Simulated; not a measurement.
## PdH2SeI2: single-point calculation

PdH2SeI2 (defect cell, 6 atoms in the cell), computed with DFT with r2SCAN, PAW plane waves, no spin polarisation.

The structure is a cell with a generated defect. It belongs to a series of runs on one base structure; here: semilocal partner. Figures and captions count atoms from 1; the log counts them from 0 in places.

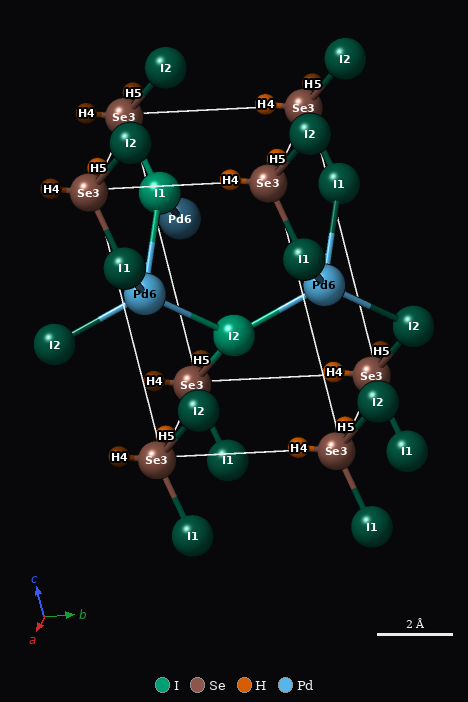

Fig. 1: The structure as given in the input (ball-and-stick view of the reduced cell, seen at an oblique angle; neighbours outside the cell are drawn fainter; atoms are numbered from 1 in the order of the input).

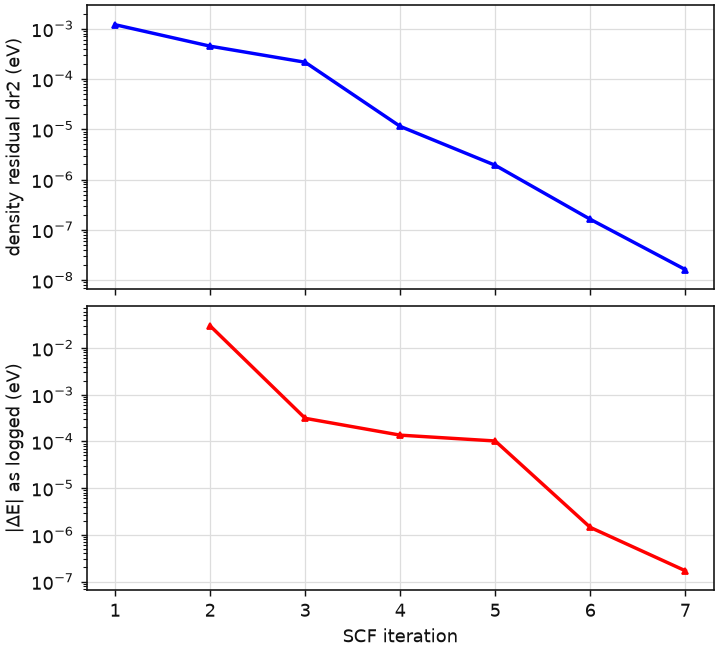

Fig. 2: Convergence of the self-consistent field: density residual dr2 and size of the energy change against the SCF iteration. The residual falls at every step.

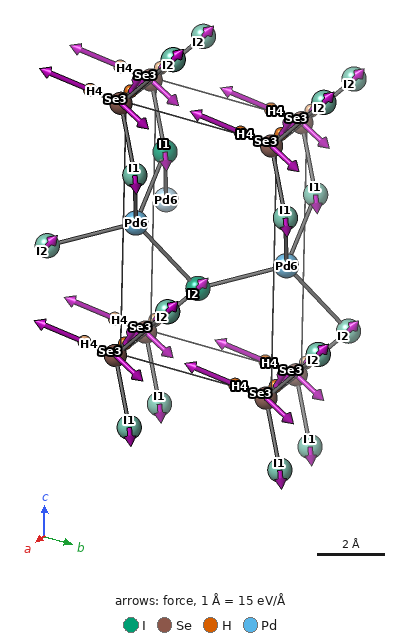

Fig. 3: Forces on the atoms as pink arrows (ball-and-stick view of the reduced cell, seen slightly off an axis; neighbours outside the cell are drawn fainter; atoms are numbered from 1 in the order of the input); the smallest are left out. The largest act on H4 (25.84 eV/Å); H5 (19.72 eV/Å); Se3 (18.99 eV/Å); I1 (9.22 eV/Å), among others. The geometry is not a stationary point of this energy.

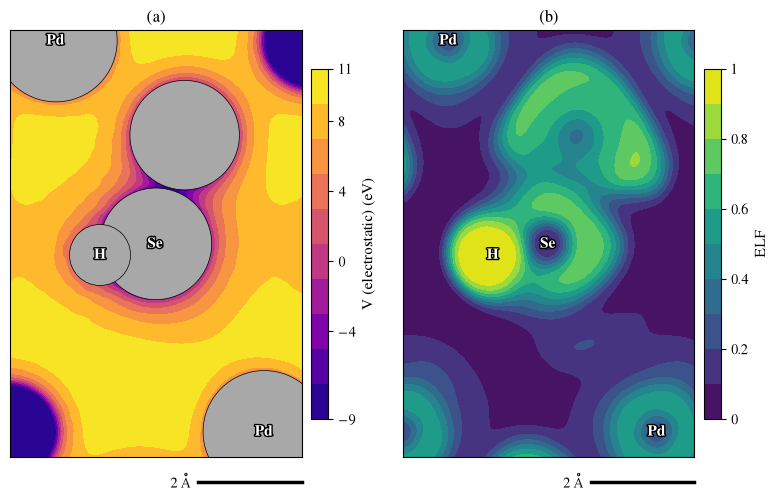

Fig. 4: (a) electrostatic potential energy of an electron; (b) ELF on the (100) plane of the calculation cell. Grey discs, where drawn, cover atomic cores. The plane passes through Se, H and Pd nuclei. Se–H (1.10 Å): the ELF climbs to about 1 towards the hydrogen, as it does in any bond to H; a covalent bond by its length. The strong features right at Pd lie inside the PAW spheres (semicore, d or f shells) and say nothing about bonding. Outside the cores the potential energy rises away from the atoms and is highest about 2.2 Å from the nearest atoms; outside the discs it spans about 19 eV, and its zero is arbitrary. Core electrons are frozen (PAW), so the fields are smoothed inside the atomic spheres.

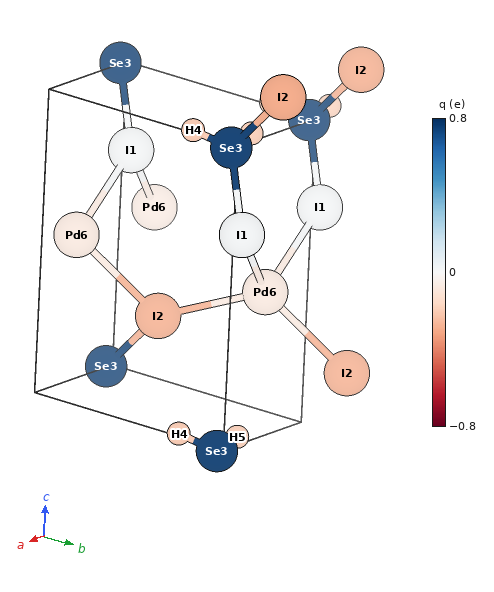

Fig. 5: Bader charges, as the colour of each atom (ball-and-stick view of the reduced cell, seen slightly off an axis; bonded neighbours outside the cell are drawn too; atoms are numbered from 1 in the order of the input). By element: I −0.29 to +0.01, Se +0.76, H −0.21 to −0.20 and Pd −0.08 e.

These pictures come from the run below.

Input
```yaml
crystal:
  lattice:
    - [-4.199714, 0.159224, 2.657042]
    - [4.182185, -0.165376, 2.629945]
    - [-0.296464, 7.146479, 2.635065]
  atoms:
    - { symbol: I, position: [0.091935, 0.119314, 0.263779] }
    - { symbol: I, position: [0.381184, 0.387586, 0.731206] }
    - { symbol: Se, position: [0.966414, 0.998734, 0.010728] }
    - { symbol: H, position: [0.75799, 0.987042, 0.993457] }
    - { symbol: H, position: [0.987892, 0.795676, 0.977972] }
    - { symbol: Pd, position: [0.989036, 0.522576, 0.525757] }
kpoints:
  mp_grid: { grid: [4, 4, 3], shift: [0.5, 0.5, 0.0] }
magnetization:
  spin_polarized: false
scf:
  occupations: { method: gaussian, width: 0.0134 }
  lower_state_search: "off"
  max_iter: 200
hamiltonian:
  pseudopotentials: { kind: paw }
  xc: r2scan
basis:
  ecutwfc: 500
  fft_grid_basis: typed
output:
  forces: true
  stress: true
  eigenvalues: true
  bader: true
  populations: true
  elf: true
  write_potential: true
  volumetric_format: npy
  dos:
    e_range: [-12, 8]
    de: 0.05
    projected: { site_lists: { H: [H], I: [I], Pd: [Pd], Se: [Se] } }
  write_density: true
checkpoint:
  read: saved_state
```

Run as:
```bash
dft run input.yaml --threads 2 --pin off --max-ram 2560MiB --backend cpu --events-out ev --progress --plain --runs-dir out
```

Log
```
Engine: dft, aarch64-unknown-linux-gnu
Pseudopotentials: kind: paw
Pseudopotential: I, paw, valence charge 17, recommended cutoff 500 eV (meta_gga), I.paw
Pseudopotential: Se, paw, valence charge 16, recommended cutoff 500 eV (meta_gga), Se.paw
Pseudopotential: H, paw, valence charge 1, recommended cutoff 500 eV (meta_gga), H.paw
Pseudopotential: Pd, paw, valence charge 18, recommended cutoff 500 eV (meta_gga), Pd.paw
Functional definition: r2SCAN
  parameter k0 = 0.174
  parameter k1 = 0.065
  parameter a1 = 4.9479
  exchange = r2scan_x(k0 = k0, k1 = k1, a1 = a1)
  correlation = r2scan_c
Crystal: 6 atoms, lattice volume = 158.167 Å³
Basis set: ecut = 500 eV, 4017 PW (Γ), exchange–correlation on 160×160×240 points (64 copies of the dense FFT grid, shifted against one another)
Bands: 42, of which v1, the nominal top of the filled ones, is band 35 counted from 1 (34 counted from 0)
Symmetry: 1 space group operations
Space group: P1 (ITA 1), of the structure as read, at distance tolerance 5.4e-5 Å
k-points: 24 of 48 (time reversal used)
Non-local potential: I, projectors of the file, l = 0: 2, l = 1: 2, l = 2: 2, l = 3: 2
Non-local potential: Se, projectors of the file, l = 0: 2, l = 1: 2, l = 2: 3, l = 3: 1
Non-local potential: H, projectors of the file, l = 0: 2, l = 1: 1
Non-local potential: Pd, projectors of the file, l = 0: 2, l = 1: 2, l = 2: 2, l = 3: 1
PAW form: soft (Blöchl's): semilocal exchange-correlation on the pseudo side does not see the compensation charge
PAW frozen core: I, regenerated for the run's functional (the file was generated under x = pbe(κ = 0.804, μ = 0.2195149727645171), c = pbe(β = 0.06672455060314922))
PAW frozen core: Se, regenerated for the run's functional (the file was generated under x = pbe(κ = 0.804, μ = 0.2195149727645171), c = pbe(β = 0.06672455060314922))
PAW frozen core: Pd, regenerated for the run's functional (the file was generated under x = pbe(κ = 0.804, μ = 0.2195149727645171), c = pbe(β = 0.06672455060314922))
PAW one-centre angular grid: I, 590 points (default); XC on 160 Gauss nodes
PAW one-centre angular grid: Se, 590 points (default); XC on 160 Gauss nodes
PAW one-centre angular grid: H, 302 points (default); XC on 160 Gauss nodes
PAW one-centre angular grid: Pd, 590 points (default); XC on 160 Gauss nodes
Initial density: read from a saved state, or passed on in memory by an earlier SCF of this step, an earlier step, the calling program or the single point that the run made first
Initial wavefunctions: pseudopotential atomic-orbital guess
Functional: x = r2scan, c = r2scan; τ floored in thin density (d = 2e-4 eV/Å³)
iter 1 solved again at ethr=1.82e-6 eV; its pass at ethr=3.10e-3 eV (dr2=1.27e-3 eV) is discarded
SCF iter   1: F=-27538.269769 eV  HF=-27538.241010 eV  |F-HF|=2.88e-2  |Δ(HF+E_count)|=         —  Δρ=1.57e-3  dr2=1.20e-3  dr2_τ=5.86e-4  ethr=1.82e-6  ⟨swp⟩=4.3  Hψ=7685  notcnv=0
preconditioner: auto → Resta (q_TF=auto, 2.382 Å⁻¹)  ε∞=4.3  [insulator: Δε(μ)=0.077 eV  Ē_g=8.902 eV  σ=0.013 eV  W_gap=1.00  n_scr=30 (ndim 8)  ℏωp=16.2 eV  f_vac=0.226  D(μ)=0.00/eV (n_scr^D=0)  ε∞_Penn≈4.3]
SCF iter   2: F=-27538.270902 eV  HF=-27538.270723 eV  |F-HF|=1.79e-4  |Δ(HF+E_count)|=   2.97e-2  Δρ=8.46e-4  dr2=4.49e-4  dr2_τ=1.98e-4  ethr=1.71e-6  ⟨swp⟩=3.3  Hψ=2112  notcnv=0
SCF iter   3: F=-27538.271040 eV  HF=-27538.271034 eV  |F-HF|=5.06e-6  |Δ(HF+E_count)|=   3.12e-4  Δρ=4.69e-4  dr2=2.15e-4  dr2_τ=5.63e-5  ethr=6.42e-7  ⟨swp⟩=2.0  Hψ=1584  notcnv=0
SCF iter   4: F=-27538.271177 eV  HF=-27538.271171 eV  |F-HF|=6.56e-6  |Δ(HF+E_count)|=   1.36e-4  Δρ=8.11e-5  dr2=1.14e-5  dr2_τ=7.02e-7  ethr=3.07e-7  ⟨swp⟩=2.0  Hψ=1656  notcnv=0
SCF iter   5: F=-27538.271274 eV  HF=-27538.271273 eV  |F-HF|=1.21e-6  |Δ(HF+E_count)|=   1.02e-4  Δρ=3.14e-5  dr2=1.92e-6  dr2_τ=1.42e-7  ethr=1.64e-8  ⟨swp⟩=2.0  Hψ=1392  notcnv=0
SCF iter   6: F=-27538.271274 eV  HF=-27538.271274 eV  |F-HF|=1.20e-7  |Δ(HF+E_count)|=   1.44e-6  Δρ=8.32e-6  dr2=1.62e-7  dr2_τ=1.35e-8  ethr=2.74e-9  ⟨swp⟩=2.0  Hψ=1392  notcnv=0
SCF iter   7: F=-27538.271274 eV  HF=-27538.271274 eV  |F-HF|=1.67e-9  |Δ(HF+E_count)|=   1.70e-7  Δρ=2.52e-6  dr2=1.62e-8  dr2_τ=6.69e-10  ethr=1.43e-10  ⟨swp⟩=12.3  Hψ=8203  notcnv=0
SCF 1 converged in 7 iterations: F = -27538.271274 eV  dr2 = 1.62e-8
  greatest PAW one-centre occupation: 1.004 electrons in one spin orbital (limit 2), on the Pd atom at site 5 (counted from 0), in its partial waves of l = 0
SCF converged after 7 iterations
Free energy (F): -27538.271274 eV
Harris-Foulkes:  -27538.271274 eV  (|F-HF|=1.67e-9)
Internal energy: -27538.271274 eV  (E = F + TS)
E sigma→0 (E₀):  -27538.271274 eV
Entropy (-TS):   -0.000000 eV (-0.000 meV/atom)
Fermi energy:    6.779117 eV
--- Per-component energies (eV) ---
  E_band       = -1693.938804
  E_kinetic    = 1065.898794
  E_local      = -11047.596656  (includes V_loc(G=0)·N_el)
  E_nonlocal   = -550.997034
  E_hartree    = 5221.582344
  E_xc         = -523.659644
  E_vxc        = -651.811675  (∫ρ·V_xc dr)
  E_paw        = -15375.121109  (= ΣΔE_a)
  E_vpaw       = -993.971657  (= ΣTr[D̂ρ^β])
  E_aug_tail   = -0.001384  (compensation charges beyond the density's cutoff)
  E_vtau       = 41.377207  (kinetic-family band-sum trace: ∫τ·v_τ [+ j·A + Jᵃ·Aᵃ] dr)
  E_ewald      = -6326.305833
  E_core_change = -2.070751  (= ΣΔE_core)
  E_smearing   = -0.000000  (= −TS)
  E_closure    = 0.000000  (closes the sum)
  Σ components = -27538.271274   (vs F -27538.271274, Δ=0.00e0)
--- Forces (eV/Å), atoms counted from 1 ---
  atom   1  I     -0.09339910     7.98494163     4.61347399
  atom   2  I     -0.24263054    -6.87726538     3.81333804
  atom   3  Se    -3.19614159     5.44209542    17.91102437
  atom   4  H     20.04847384    -3.30761142   -15.96809199
  atom   5  H    -16.35726715    -3.40023273   -10.48158588
  atom   6  Pd    -0.15906326     0.15808825     0.11188111
  max |Σ_I F_I| component: 3.96e-5 eV/Å
--- Stress (GPa, compression-positive) ---
       27.916026       0.082995      -3.949060
        0.082995      25.678219       4.484924
       -3.949059       4.484923      26.005303
  P = ⅓ Tr σ = 26.5332 GPa (265.332 kbar)
--- Band table (eV; the first three rows and the last of 24) ---
  k-point 0: bands = ["-78.6296", "-46.2456", "-46.0740", "-45.8598", "-45.8288", "-45.7669", "-43.7155", "-43.5655", "-43.5415", "-41.7182", "-41.6051", "-41.5558", "-41.2741", "-41.2724", "-40.5105", "-40.4701", "-40.4223", "-40.3042", "-40.3015", "-14.5686", "-8.9885", "-7.7872", "-5.5529", "-2.5354", "-0.9854", "1.9395", "2.1679", "2.6957", "3.1302", "4.7032", "5.2250", "5.2670", "5.5315", "5.7039", "6.3479", "7.0397", "8.3270", "9.3713", "10.0521", "10.3270", "11.0501", "11.9785"]
  k-point 1: bands = ["-78.6296", "-46.2456", "-46.0740", "-45.8598", "-45.8288", "-45.7669", "-43.7155", "-43.5655", "-43.5415", "-41.7182", "-41.6050", "-41.5558", "-41.2741", "-41.2724", "-40.5105", "-40.4701", "-40.4223", "-40.3042", "-40.3015", "-14.5682", "-9.0003", "-7.7746", "-5.5523", "-2.4868", "-1.0661", "2.0291", "2.1921", "2.7211", "3.0045", "4.6400", "5.1859", "5.2901", "5.4931", "5.7440", "6.4233", "6.9754", "8.4182", "9.7003", "9.7717", "10.4994", "10.9025", "11.8623"]
  k-point 2: bands = ["-78.6296", "-46.2456", "-46.0740", "-45.8598", "-45.8288", "-45.7669", "-43.7155", "-43.5655", "-43.5415", "-41.7182", "-41.6050", "-41.5558", "-41.2741", "-41.2724", "-40.5105", "-40.4701", "-40.4223", "-40.3042", "-40.3015", "-14.5672", "-9.0198", "-7.7627", "-5.5513", "-2.3874", "-1.0627", "2.0084", "2.1144", "2.4838", "2.9474", "4.7934", "5.0347", "5.2281", "5.4930", "5.7021", "6.8165", "7.1075", "8.7182", "9.2640", "9.8020", "10.9053", "11.1088", "11.4341"]
  k-point 23: bands = ["-78.6296", "-46.2456", "-46.0740", "-45.8598", "-45.8288", "-45.7669", "-43.7154", "-43.5654", "-43.5415", "-41.7182", "-41.6050", "-41.5558", "-41.2741", "-41.2724", "-40.5106", "-40.4702", "-40.4222", "-40.3043", "-40.3015", "-14.5522", "-9.0089", "-7.7523", "-5.6092", "-2.3965", "-1.0322", "1.8473", "1.9485", "2.3637", "3.0454", "4.9166", "5.0715", "5.2774", "5.4223", "5.4509", "6.5758", "7.1250", "8.8209", "9.4271", "10.2862", "11.3488", "11.6186", "11.7399"]
--- Löwdin populations: 6 sites ---
  site symbol       q [e]
     0      I     17.0284
     1      I     17.4361
     2     Se     15.4997
     3      H      0.8449
     4      H      0.8454
     5     Pd     17.6323
  spilling = 0.010189 (of n_electrons = 70.000000)
--- Bader charges: 6 sites ---
  site symbol  charge [e]  shift [e]
     0      I      0.0140     0.0001
     1      I     -0.2891     0.0001
     2     Se      0.7631     0.0139
     3      H     -0.2100     0.0069
     4      H     -0.1993     0.0066
     5     Pd     -0.0786     0.0002
  estimated error of the sums over rays = 3.6e-4 e
```

Summary

- outcome: converged
- electrons treated: 70
- free energy: −27538.2713 eV
- Fermi energy: 6.779 eV
- pressure: 26.53 GPa
- largest force (length of the vector): 25.843 eV/Å
- hardware: 2 threads of an Arm (aarch64) CPU, shared host
- wall time: 2.2 min (CPU time 4.5 min)
- peak memory: 0.85 GiB
